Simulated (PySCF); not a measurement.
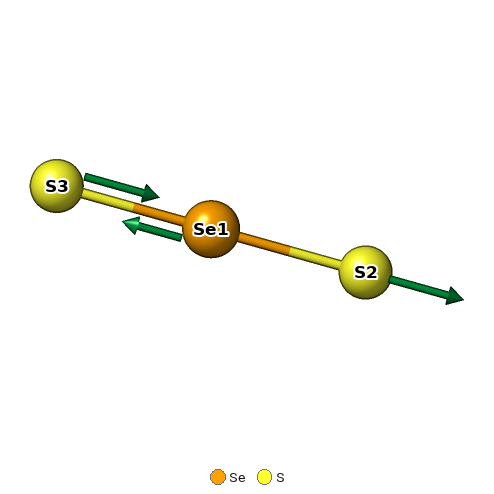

The arrows show one normal mode. The species has charge +2 and is a spin singlet. Harmonic vibrations computed with RKS-based PBE0, Se def2-TZVP, S def2-TZVP; non-relativistic; density fitting (PySCF 2.14.0) at a stationary point of the same level.

Describe the motion.

Mostly out-of-phase stretching of 2 S–Se bonds.

Estimate its harmonic wavenumber.

695 cm⁻¹, symmetry σu+ in D∞h, infrared intensity 0.5 km/mol; it is mode 4 of 4 counted from the lowest.

The PySCF run behind this (3 atoms in its input) took 11 s on 4 threads (processor not recorded).
